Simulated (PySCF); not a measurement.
# C₄H₁₁B: NMR shifts at several levels of theory, part 2 of 2

PySCF 2.14.0. Atoms count from 0. Earlier steps stand in the parts before.

### Step 8. Shielding tensors: CAM-B3LYP/pcSseg-1

The job: settings as JSON, then the geometry in Å.

```
{"job": {"kind": "nmr", "xc": "CAM-B3LYP", "basis": "pcSseg-1", "pop": false}, "charge": 0, "multiplicity": 1}
B     -1.185881     1.293366     0.661257
C     -0.286002     0.175478     0.040340
C     -1.376219    -0.515795    -0.817338
C      0.824059     0.696331    -0.871727
C      0.268689    -0.821297     1.057707
H     -1.813864     1.081473     1.676031
H     -1.353722     2.342617     0.077971
H     -0.922798    -1.364894    -1.358612
H     -2.198396    -0.921608    -0.205649
H     -1.807731     0.159833    -1.573706
H      1.598452     1.227892    -0.295858
H      0.433276     1.397020    -1.625745
H      1.321977    -0.132064    -1.405270
H      0.763921    -1.669744     0.554127
H     -0.527501    -1.227877     1.700401
H      1.014843    -0.347662     1.715302
```

Method: GIAO CAM-B3LYP/pcSseg-1 NMR shielding, non-relativistic, gas phase.

Output:

```text
coarse grid: 12256 points
cycle   1  E = -183.6629716424  dE =  2.708e-01  |g| = 2.914e-01  |ddm| = 3.120e+00
cycle   2  E = -183.6733064312  dE = -1.033e-02  |g| = 2.413e-01  |ddm| = 4.466e-01
cycle   3  E = -183.6880860090  dE = -1.478e-02  |g| = 3.143e-02  |ddm| = 2.211e-01
cycle   4  E = -183.6883350103  dE = -2.490e-04  |g| = 1.206e-02  |ddm| = 4.089e-02
cycle   5  E = -183.6883682708  dE = -3.326e-05  |g| = 2.066e-03  |ddm| = 1.036e-02
cycle   6  E = -183.6883693459  dE = -1.075e-06  |g| = 5.103e-04  |ddm| = 2.498e-03
final grid: 115136 points
cycle   7  E = -183.7303200264  dE = -2.596e-05  |g| = 3.964e-03  |ddm| = 1.624e-02
cycle   8  E = -183.7303203957  dE = -3.692e-07  |g| = 3.846e-03  |ddm| = 6.426e-03
cycle   9  E = -183.7303241151  dE = -3.719e-06  |g| = 1.840e-04  |ddm| = 3.078e-03
cycle  10  E = -183.7303241220  dE = -6.918e-09  |g| = 1.174e-04  |ddm| = 2.904e-04
cycle  11  E = -183.7303241253  dE = -3.229e-09  |g| = 1.614e-05  |ddm| = 8.866e-05
cycle  12  E = -183.7303241254  dE = -9.749e-11  |g| = 3.558e-06  |ddm| = 2.427e-05
converged SCF energy = -183.7303241254

GIAO shielding tensors (ppm)
atom      isotropic    diamagn.    paramagn.     s11        s22        s33       span
  0 B       10.410     194.100    -183.690    -57.773    -21.525    110.528    168.301
  1 C      151.064     243.894     -92.830    132.729    146.770    173.692     40.963
  2 C      166.513     247.859     -81.346    143.950    164.575    191.015     47.065
  3 C      153.280     246.110     -92.830    131.242    147.359    181.239     49.996
  4 C      153.277     246.150     -92.872    131.216    147.403    181.214     49.998
  5 H       24.299      30.157      -5.858     17.748     27.062     28.087     10.338
  6 H       24.292      30.158      -5.865     17.752     27.056     28.068     10.316
  7 H       30.431      30.430       0.001     27.786     28.181     35.327      7.541
  8 H       30.920      30.417       0.503     26.319     28.398     38.044     11.725
  9 H       30.918      30.400       0.518     26.322     28.393     38.039     11.717
 10 H       30.003      30.496      -0.493     26.184     27.541     36.285     10.101
 11 H       29.996      30.776      -0.780     26.073     27.576     36.338     10.265
 12 H       30.472      30.830      -0.358     27.047     28.832     35.536      8.489
 13 H       30.468      30.852      -0.383     27.040     28.835     35.531      8.491
 14 H       30.001      30.812      -0.811     26.075     27.593     36.335     10.259
 15 H       30.004      30.523      -0.520     26.190     27.531     36.289     10.099
```

Wall time 15 s (1 thread of Arm Neoverse V1, shared host); peak memory 0.74 GiB.

Key values: δ C1 31.4, C2 24.8, B0 88.9, H5 7.03, H7 0.97 ppm (means over like atoms).

### Step 9. Nuclear shieldings: wB97X-D/pcSseg-1

Same as in step 8 but for these lines:

```diff
@@ -1,2 +1,2 @@
-{"job": {"kind": "nmr", "xc": "CAM-B3LYP", "basis": "pcSseg-1", "pop": false}, "charge": 0, "multiplicity": 1}
+{"job": {"kind": "nmr", "xc": "wB97X-D", "basis": "pcSseg-1", "pop": false}, "charge": 0, "multiplicity": 1}
 B     -1.185881     1.293366     0.661257
```

With the program's defaults for keys left out, this is: GIAO wB97X-D/pcSseg-1 NMR shielding, non-relativistic, gas phase.

Output:

```text
coarse grid: 12256 points
cycle   1  E = -183.7417202336  dE =  3.224e-01  |g| = 2.463e-01  |ddm| = 3.111e+00
cycle   2  E = -183.7544557919  dE = -1.274e-02  |g| = 1.630e-01  |ddm| = 3.481e-01
cycle   3  E = -183.7611133474  dE = -6.658e-03  |g| = 3.143e-02  |ddm| = 1.495e-01
cycle   4  E = -183.7613999769  dE = -2.866e-04  |g| = 8.376e-03  |ddm| = 4.120e-02
cycle   5  E = -183.7614171191  dE = -1.714e-05  |g| = 1.824e-03  |ddm| = 8.847e-03
cycle   6  E = -183.7614181661  dE = -1.047e-06  |g| = 4.359e-04  |ddm| = 3.255e-03
final grid: 115136 points
cycle   7  E = -183.7920465071  dE = -2.101e-04  |g| = 3.692e-03  |ddm| = 4.237e-02
cycle   8  E = -183.7920507046  dE = -4.197e-06  |g| = 1.291e-03  |ddm| = 8.068e-03
cycle   9  E = -183.7920511696  dE = -4.650e-07  |g| = 5.397e-04  |ddm| = 2.071e-03
cycle  10  E = -183.7920512568  dE = -8.716e-08  |g| = 1.366e-04  |ddm| = 8.289e-04
cycle  11  E = -183.7920512632  dE = -6.402e-09  |g| = 4.147e-05  |ddm| = 1.983e-04
cycle  12  E = -183.7920512643  dE = -1.101e-09  |g| = 9.996e-06  |ddm| = 8.744e-05
cycle  13  E = -183.7920512644  dE = -1.360e-10  |g| = 4.759e-06  |ddm| = 2.617e-05
converged SCF energy = -183.7920512644

GIAO shielding tensors (ppm)
atom      isotropic    diamagn.    paramagn.     s11        s22        s33       span
  0 B       21.342     194.388    -173.047    -41.954     -7.016    112.995    154.950
  1 C      154.952     244.762     -89.810    138.433    149.852    176.572     38.138
  2 C      168.306     249.004     -80.698    146.280    166.651    191.985     45.705
  3 C      155.452     247.157     -91.706    134.132    149.722    182.501     48.369
  4 C      155.450     247.196     -91.746    134.101    149.771    182.477     48.377
  5 H       24.538      30.272      -5.734     18.321     27.111     28.183      9.861
  6 H       24.533      30.276      -5.743     18.326     27.107     28.165      9.839
  7 H       30.472      30.574      -0.102     27.737     28.193     35.487      7.750
  8 H       30.971      30.582       0.389     26.348     28.398     38.168     11.821
  9 H       30.968      30.565       0.403     26.350     28.392     38.164     11.814
 10 H       30.073      30.648      -0.575     26.203     27.567     36.447     10.244
 11 H       30.071      30.956      -0.885     26.101     27.615     36.498     10.397
 12 H       30.526      30.970      -0.444     27.024     28.838     35.714      8.690
 13 H       30.523      30.992      -0.469     27.017     28.841     35.710      8.693
 14 H       30.076      30.993      -0.916     26.104     27.632     36.493     10.389
 15 H       30.073      30.675      -0.603     26.209     27.558     36.451     10.241
```

Wall time 15 s (1 thread of Arm Neoverse V1, shared host); peak memory 0.77 GiB.

In short: δ C1 29.6, C2 24.8, B0 80.3, H5 6.84, H7 0.96 ppm (means over like atoms).

### Step 10. Shielding tensors: LC-wPBE/pcSseg-1

Same as in step 9 but for these lines:

```diff
@@ -1,2 +1,2 @@
-{"job": {"kind": "nmr", "xc": "wB97X-D", "basis": "pcSseg-1", "pop": false}, "charge": 0, "multiplicity": 1}
+{"job": {"kind": "nmr", "xc": "LC-wPBE", "basis": "pcSseg-1", "pop": false}, "charge": 0, "multiplicity": 1}
 B     -1.185881     1.293366     0.661257
```

Method: GIAO LC-wPBE/pcSseg-1 NMR shielding, non-relativistic, gas phase.

Output:

```text
coarse grid: 12256 points
cycle   1  E = -183.6780245888  dE =  4.406e-01  |g| = 2.250e-01  |ddm| = 3.093e+00
cycle   2  E = -183.6957875298  dE = -1.776e-02  |g| = 8.939e-02  |ddm| = 3.208e-01
cycle   3  E = -183.6977946678  dE = -2.007e-03  |g| = 4.223e-02  |ddm| = 1.071e-01
cycle   4  E = -183.6982940701  dE = -4.994e-04  |g| = 4.549e-03  |ddm| = 4.715e-02
cycle   5  E = -183.6983015741  dE = -7.504e-06  |g| = 2.109e-03  |ddm| = 8.516e-03
final grid: 115136 points
cycle   6  E = -183.7342899979  dE = -4.647e-05  |g| = 4.720e-03  |ddm| = 2.477e-02
cycle   7  E = -183.7342928061  dE = -2.808e-06  |g| = 3.619e-03  |ddm| = 7.882e-03
cycle   8  E = -183.7342960084  dE = -3.202e-06  |g| = 2.482e-04  |ddm| = 2.796e-03
cycle   9  E = -183.7342960328  dE = -2.447e-08  |g| = 1.093e-04  |ddm| = 4.933e-04
cycle  10  E = -183.7342960366  dE = -3.803e-09  |g| = 2.429e-05  |ddm| = 1.275e-04
cycle  11  E = -183.7342960371  dE = -4.155e-10  |g| = 9.496e-06  |ddm| = 5.520e-05
converged SCF energy = -183.7342960371

GIAO shielding tensors (ppm)
atom      isotropic    diamagn.    paramagn.     s11        s22        s33       span
  0 B       12.740     194.165    -181.425    -57.119    -21.253    116.593    173.712
  1 C      160.334     244.701     -84.367    142.546    155.562    182.895     40.348
  2 C      173.278     248.938     -75.660    152.195    171.996    195.642     43.447
  3 C      160.631     246.880     -86.250    140.323    155.227    186.342     46.020
  4 C      160.633     246.923     -86.290    140.300    155.279    186.321     46.021
  5 H       24.157      30.056      -5.899     17.478     26.925     28.067     10.589
  6 H       24.150      30.059      -5.909     17.482     26.920     28.047     10.565
  7 H       30.426      30.447      -0.021     27.435     28.127     35.715      8.280
  8 H       30.955      30.530       0.425     26.096     28.352     38.416     12.321
  9 H       30.953      30.517       0.436     26.100     28.348     38.412     12.312
 10 H       30.061      30.529      -0.468     25.969     27.533     36.680     10.711
 11 H       29.997      30.881      -0.884     25.818     27.481     36.692     10.875
 12 H       30.468      30.811      -0.343     26.752     28.766     35.886      9.134
 13 H       30.465      30.833      -0.368     26.745     28.768     35.881      9.136
 14 H       30.002      30.913      -0.911     25.820     27.497     36.688     10.868
 15 H       30.061      30.558      -0.496     25.976     27.523     36.685     10.710
```

It took 22 s on 1 thread of Arm Neoverse V1, shared host; peak memory 0.71 GiB.

Key values: δ C1 28.2, C2 23.7, B0 88.5, H5 7.17, H7 0.95 ppm (means over like atoms).

### Step 11. NMR shieldings: PBE0/6-31G

Same as in step 10 but for these lines:

```diff
@@ -1,2 +1,2 @@
-{"job": {"kind": "nmr", "xc": "LC-wPBE", "basis": "pcSseg-1", "pop": false}, "charge": 0, "multiplicity": 1}
+{"job": {"kind": "nmr", "xc": "PBE0", "basis": "6-31G", "pop": true}, "charge": 0, "multiplicity": 1}
 B     -1.185881     1.293366     0.661257
```

With the program's defaults for keys left out, this is: GIAO PBE0/6-31G NMR shielding, non-relativistic, gas phase.

Output:

```text
coarse grid: 12256 points
cycle   1  E = -183.5882138957  dE =  1.550e-01  |g| = 3.718e-01  |ddm| = 3.167e+00
cycle   2  E = -183.5790712617  dE =  9.143e-03  |g| = 4.180e-01  |ddm| = 8.913e-01
cycle   3  E = -183.6278152313  dE = -4.874e-02  |g| = 2.544e-02  |ddm| = 5.066e-01
cycle   4  E = -183.6279560278  dE = -1.408e-04  |g| = 1.349e-02  |ddm| = 4.437e-02
cycle   5  E = -183.6280043571  dE = -4.833e-05  |g| = 1.899e-03  |ddm| = 1.301e-02
cycle   6  E = -183.6280054020  dE = -1.045e-06  |g| = 4.436e-04  |ddm| = 2.995e-03
final grid: 115136 points
cycle   7  E = -183.5885031689  dE = -1.824e-05  |g| = 7.444e-03  |ddm| = 1.994e-02
cycle   8  E = -183.5884976914  dE =  5.478e-06  |g| = 8.726e-03  |ddm| = 1.758e-02
cycle   9  E = -183.5885186671  dE = -2.098e-05  |g| = 3.470e-04  |ddm| = 9.844e-03
cycle  10  E = -183.5885187007  dE = -3.354e-08  |g| = 8.275e-05  |ddm| = 4.450e-04
cycle  11  E = -183.5885187023  dE = -1.612e-09  |g| = 2.409e-05  |ddm| = 8.323e-05
cycle  12  E = -183.5885187025  dE = -1.643e-10  |g| = 4.588e-06  |ddm| = 3.492e-05
converged SCF energy = -183.5885187025

GIAO shielding tensors (ppm)
atom      isotropic    diamagn.    paramagn.     s11        s22        s33       span
  0 B       34.970     195.001    -160.030    -26.695      7.430    124.176    150.870
  1 C      167.434     237.251     -69.817    151.304    161.561    189.437     38.134
  2 C      182.748     247.695     -64.947    162.516    181.430    204.296     41.780
  3 C      170.175     246.053     -75.878    150.564    164.750    195.212     44.649
  4 C      170.173     246.080     -75.907    150.532    164.792    195.195     44.663
  5 H       24.490      30.442      -5.953     17.748     27.218     28.504     10.756
  6 H       24.486      30.444      -5.958     17.753     27.205     28.501     10.747
  7 H       31.437      29.977       1.460     28.688     29.241     36.382      7.695
  8 H       31.983      30.398       1.585     27.274     29.499     39.175     11.901
  9 H       31.981      30.399       1.582     27.278     29.496     39.170     11.892
 10 H       30.987      30.247       0.741     27.102     28.489     37.370     10.268
 11 H       30.993      30.720       0.273     26.965     28.643     37.371     10.407
 12 H       31.488      30.385       1.103     28.012     29.849     36.602      8.590
 13 H       31.483      30.397       1.086     28.004     29.850     36.595      8.592
 14 H       30.998      30.732       0.265     26.968     28.657     37.368     10.400
 15 H       30.988      30.268       0.720     27.109     28.481     37.374     10.266
```

It took 5.8 s on 1 thread of Arm Neoverse V1, shared host; peak memory 0.48 GiB.

In short: δ C1 32.1, C2 25.2, B0 78.2, H5 8.12, H7 1.24 ppm (means over like atoms).

### Step 12. NMR shieldings: PBE0/STO-3G

Same as in step 11 but for these lines:

```diff
@@ -1,2 +1,2 @@
-{"job": {"kind": "nmr", "xc": "PBE0", "basis": "6-31G", "pop": true}, "charge": 0, "multiplicity": 1}
+{"job": {"kind": "nmr", "xc": "PBE0", "basis": "STO-3G", "pop": true}, "charge": 0, "multiplicity": 1}
 B     -1.185881     1.293366     0.661257
```

Method: GIAO PBE0/STO-3G NMR shielding, non-relativistic, gas phase.

Output:

```text
coarse grid: 12256 points
cycle   1  E = -181.4744733901  dE =  6.950e-02  |g| = 1.991e-01  |ddm| = 4.511e+00
cycle   2  E = -181.4807702276  dE = -6.297e-03  |g| = 1.488e-01  |ddm| = 4.722e-01
cycle   3  E = -181.4877537508  dE = -6.984e-03  |g| = 1.084e-02  |ddm| = 2.071e-01
cycle   4  E = -181.4877910772  dE = -3.733e-05  |g| = 2.668e-03  |ddm| = 1.817e-02
cycle   5  E = -181.4877932224  dE = -2.145e-06  |g| = 6.192e-04  |ddm| = 4.136e-03
final grid: 115136 points
cycle   6  E = -181.4735219419  dE = -6.694e-06  |g| = 3.961e-03  |ddm| = 1.352e-02
cycle   7  E = -181.4735235917  dE = -1.650e-06  |g| = 3.284e-03  |ddm| = 9.592e-03
cycle   8  E = -181.4735269727  dE = -3.381e-06  |g| = 1.260e-04  |ddm| = 4.344e-03
cycle   9  E = -181.4735269785  dE = -5.737e-09  |g| = 1.722e-05  |ddm| = 2.051e-04
cycle  10  E = -181.4735269785  dE = -8.140e-11  |g| = 7.140e-06  |ddm| = 2.952e-05
converged SCF energy = -181.4735269785

GIAO shielding tensors (ppm)
atom      isotropic    diamagn.    paramagn.     s11        s22        s33       span
  0 B       44.144     197.369    -153.225    -24.252      8.228    148.456    172.708
  1 C      202.191     241.784     -39.593    192.288    193.598    220.688     28.400
  2 C      216.648     244.756     -28.108    201.672    213.922    234.351     32.679
  3 C      208.401     245.230     -36.829    194.286    203.040    227.877     33.591
  4 C      208.399     245.297     -36.898    194.276    203.064    227.856     33.581
  5 H       25.731      31.489      -5.758     19.225     28.135     29.833     10.608
  6 H       25.727      31.471      -5.744     19.232     28.135     29.814     10.581
  7 H       31.746      31.029       0.717     27.446     29.029     38.762     11.316
  8 H       32.393      30.787       1.606     26.774     29.472     40.933     14.159
  9 H       32.395      30.762       1.633     26.780     29.471     40.934     14.154
 10 H       31.657      31.362       0.295     26.647     28.701     39.624     12.977
 11 H       31.360      31.562      -0.202     26.352     28.483     39.244     12.892
 12 H       31.779      31.801      -0.022     27.146     29.378     38.814     11.668
 13 H       31.776      31.832      -0.056     27.139     29.380     38.810     11.670
 14 H       31.361      31.618      -0.257     26.350     28.495     39.236     12.887
 15 H       31.659      31.399       0.260     26.656     28.691     39.629     12.973
```

Run time: 3.1 s. Hardware: 1 thread of Arm Neoverse V1, shared host; peak memory 0.4 GiB.

This run: δ C1 32.5, C2 23.5, B0 84.6, H5 6.88, H7 0.81 ppm (means over like atoms).

### Step 13. Comparing the runs: NMR shifts

Shifts (ppm), means over like atoms, with basis size and wall time:

| run | C1 | C2 | H5 | H7 | B0 | functions | time |
| --- | --- | --- | --- | --- | --- | --- | --- |
| PBE0/pcSseg-1 | 31.6 | 24.6 | 7.08 | 0.97 | 84.7 | 140 | 11 s |
| mPW1PW91/pcSseg-1 | 31.3 | 24.6 | 7.01 | 0.97 | 83.8 | 140 | 11 s |
| WP04/pcSseg-1 | 32.8 | 24.9 | 6.03 | 0.95 | 78.2 | 140 | 11 s |
| B97-2/pcSseg-1 | 30.7 | 24.5 | 6.84 | 0.98 | 79.6 | 140 | 11 s |
| BHandHLYP/pcSseg-1 | 28.9 | 24.5 | 6.73 | 0.95 | 84.2 | 140 | 11 s |
| CAM-B3LYP/pcSseg-1 | 31.4 | 24.8 | 7.03 | 0.97 | 88.9 | 140 | 15 s |
| wB97X-D/pcSseg-1 | 29.6 | 24.8 | 6.84 | 0.96 | 80.3 | 140 | 15 s |
| LC-wPBE/pcSseg-1 | 28.2 | 23.7 | 7.17 | 0.95 | 88.5 | 140 | 22 s |
| PBE0/6-31G | 32.1 | 25.2 | 8.12 | 1.24 | 78.2 | 67 | 5.8 s |
| PBE0/STO-3G | 32.5 | 23.5 | 6.88 | 0.81 | 84.6 | 36 | 3.1 s |

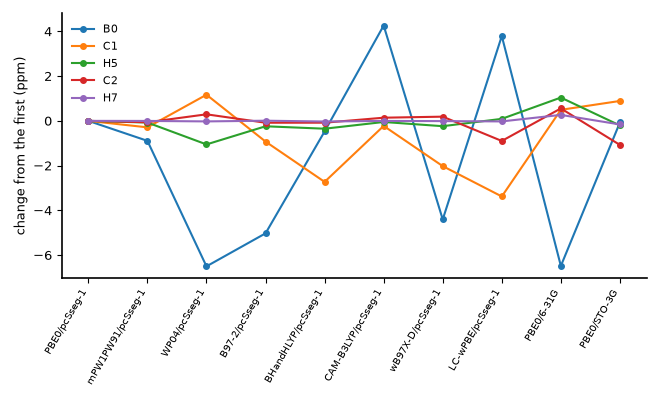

How the tabulated atoms move from run to run.

### Step 14. Summary of results

The summary covers parts 1 to 2.

```
                                                               quantity                                             value
                                                            point group                                                Cs
                                   rotational constants (main isotopes)                              4.81, 4.65, 4.22 GHz
13C shifts against TMS (PBE0/pcSseg-1, means over atoms taken as alike)                                    31.6, 24.6 ppm
 1H shifts against TMS (PBE0/pcSseg-1, means over atoms taken as alike)                                    7.08, 0.97 ppm
                            11B shifts against BF3·OEt2 (PBE0/pcSseg-1)                                          84.7 ppm
                         range of the shift of B0 (minimal bases aside)                                  78.2 to 88.9 ppm
                                          property runs in this session  10, of which 0 failed and 1 gave unsound results
```

In words: Single values in the summary come from the first sound run of each kind (PBE0/pcSseg-1), which need not be the best level. The start of the PBE0/def2-SVP relaxation was shaken at random by about 0.01 Å, so part of the energy gained, and of the first lengths quoted, undoes that. Relaxing lowered the energy by 0.216 eV in 5 steps; the close pair that moved most is C3–H12, from 1.058 to 1.104 Å. At PBE0/pcSseg-1: The widest tensor belongs to B0: span 163 ppm, with a paramagnetic part of -178 ppm. Leaving out the minimal-basis runs, which are unusable for shieldings: Across the 9 runs the shift of B0 moves most, between 78.2 (WP04/pcSseg-1) and 88.9 ppm (CAM-B3LYP/pcSseg-1). Part of that comes from the computed reference.
